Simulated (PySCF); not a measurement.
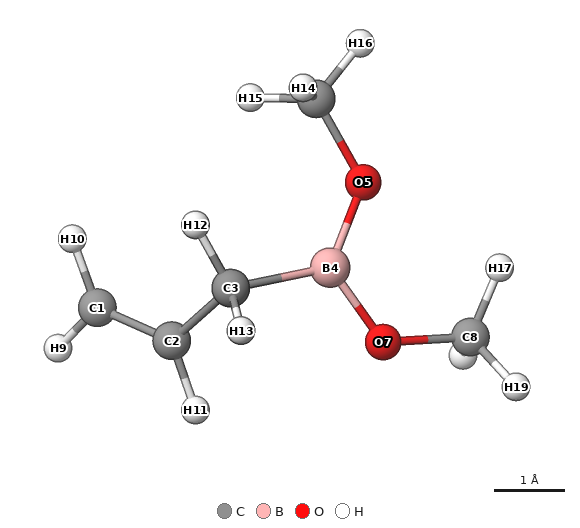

C₅H₁₁BO₂, before the relaxation. A ball-and-stick model, seen at a tilt.

The start comes from GFN2-xTB.

Method: PBE0-D3(BJ)/def2-SVP geometry optimisation, gas phase (PySCF).

```xyz
19

C    -2.8632   -0.0901   -0.6417
C    -1.9369   -0.7287    0.0498
C    -0.9484   -0.0784    0.9640
B     0.5312   -0.1914    0.3329
O     1.2854    0.8573   -0.0963
C     0.8969    2.2060   -0.0351
O     1.0349   -1.4372    0.2186
C     2.2915   -1.7221   -0.3565
H    -3.5392   -0.6066   -1.3018
H    -2.9898    0.9788   -0.5726
H    -1.8292   -1.8008   -0.0424
H    -1.2401    0.9562    1.1455
H    -0.9616   -0.6060    1.9192
H     0.7302    2.5214    0.9987
H    -0.0151    2.3784   -0.6123
H     1.7091    2.7969   -0.4615
H     2.9307   -0.8387   -0.3668
H     2.1456   -2.0720   -1.3815
H     2.7582   -2.5137    0.2323
```

**Where does the relaxation end?**

H9 moves most after the best rigid fit: 0.78 Å. Largest moves by element: H 0.78 Å, C 0.54 Å, O 0.33 Å, B 0.18 Å. Near-neighbour distances that change, for instance: C3–B4 1.613 → 1.587 Å, C1–H10 1.079 → 1.095 Å, C1–H9 1.077 → 1.093 Å, C1–C2 1.321 → 1.336 Å. Among the angles between lasting bonds that change: B4–O7–C8 123.6° → 121.3°, C1–C2–H11 120.3° → 118.3°, O7–C8–H18 109.2° → 111.2°. Among other motions, groups turn about C3–B4 by about 30°, O7–C8 by about 25°. After 23 geometry steps the energy has fallen by 8.66 kJ/mol. Largest force component: 0.64 eV/Å at the start, 0.019 eV/Å at the end. The run took of the order of 7 core-minutes on a shared host.

History of the run:

```json
{"step": "0", "E − E(0), kJ/mol": "0.00", "largest force component, eV/Å": "0.6390"}
{"step": "1", "E − E(0), kJ/mol": "-5.82", "largest force component, eV/Å": "0.1582"}
{"step": "2", "E − E(0), kJ/mol": "-5.97", "largest force component, eV/Å": "0.1270"}
{"step": "3", "E − E(0), kJ/mol": "-6.17", "largest force component, eV/Å": "0.0549"}
{"step": "4", "E − E(0), kJ/mol": "-6.29", "largest force component, eV/Å": "0.0523"}
{"step": "5", "E − E(0), kJ/mol": "-6.46", "largest force component, eV/Å": "0.0599"}
{"step": "6", "E − E(0), kJ/mol": "-6.97", "largest force component, eV/Å": "0.1032"}
{"step": "7", "E − E(0), kJ/mol": "-5.49", "largest force component, eV/Å": "0.1405"}
{"step": "8", "E − E(0), kJ/mol": "-7.51", "largest force component, eV/Å": "0.1042"}
{"step": "9", "E − E(0), kJ/mol": "-7.86", "largest force component, eV/Å": "0.0631"}
{"step": "10", "E − E(0), kJ/mol": "-8.04", "largest force component, eV/Å": "0.1026"}
{"step": "11", "E − E(0), kJ/mol": "-8.12", "largest force component, eV/Å": "0.0588"}
{"step": "12", "E − E(0), kJ/mol": "-8.16", "largest force component, eV/Å": "0.0313"}
{"step": "13", "E − E(0), kJ/mol": "-8.17", "largest force component, eV/Å": "0.0250"}
{"step": "14", "E − E(0), kJ/mol": "-8.19", "largest force component, eV/Å": "0.0301"}
{"step": "15", "E − E(0), kJ/mol": "-8.20", "largest force component, eV/Å": "0.0245"}
{"step": "16", "E − E(0), kJ/mol": "-8.22", "largest force component, eV/Å": "0.0278"}
{"step": "17", "E − E(0), kJ/mol": "-8.26", "largest force component, eV/Å": "0.0325"}
{"step": "18", "E − E(0), kJ/mol": "-8.35", "largest force component, eV/Å": "0.0587"}
{"step": "19", "E − E(0), kJ/mol": "-8.43", "largest force component, eV/Å": "0.0714"}
{"step": "20", "E − E(0), kJ/mol": "-8.51", "largest force component, eV/Å": "0.0609"}
{"step": "21", "E − E(0), kJ/mol": "-8.60", "largest force component, eV/Å": "0.0493"}
{"step": "22", "E − E(0), kJ/mol": "-8.64", "largest force component, eV/Å": "0.0238"}
{"step": "23", "E − E(0), kJ/mol": "-8.66", "largest force component, eV/Å": "0.0195"}
```

The structure at the end:

```xyz
19

C    -2.7941    0.3924   -0.4727
C    -1.9078   -0.5103   -0.0429
C    -0.8891   -0.3068    1.0347
B     0.5682   -0.3502    0.4079
O     1.1738    0.7007   -0.2103
C     0.5666    1.9528   -0.3765
O     1.2428   -1.5276    0.4584
C     2.5090   -1.6705   -0.1344
H    -3.4894    0.1666   -1.2853
H    -2.8644    1.3866   -0.0182
H    -1.8892   -1.4941   -0.5306
H    -1.0763    0.6430    1.5619
H    -0.9539   -1.1247    1.7711
H     0.2572    2.3942    0.5862
H    -0.3218    1.8868   -1.0255
H     1.2954    2.6306   -0.8440
H     3.1756   -0.8297    0.1146
H     2.4308   -1.7247   -1.2331
H     2.9565   -2.6059    0.2312
```

The end point in the same view:

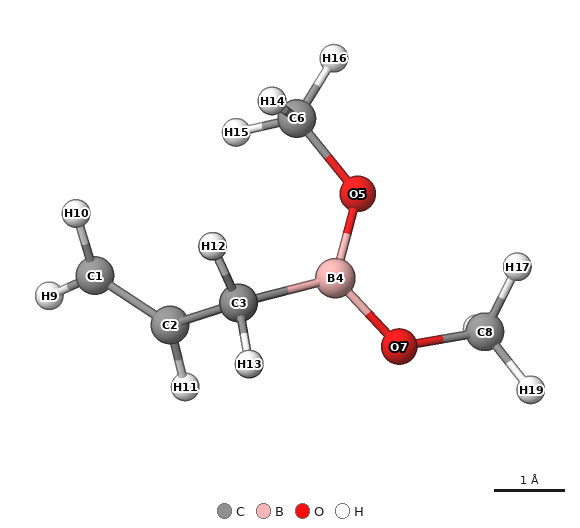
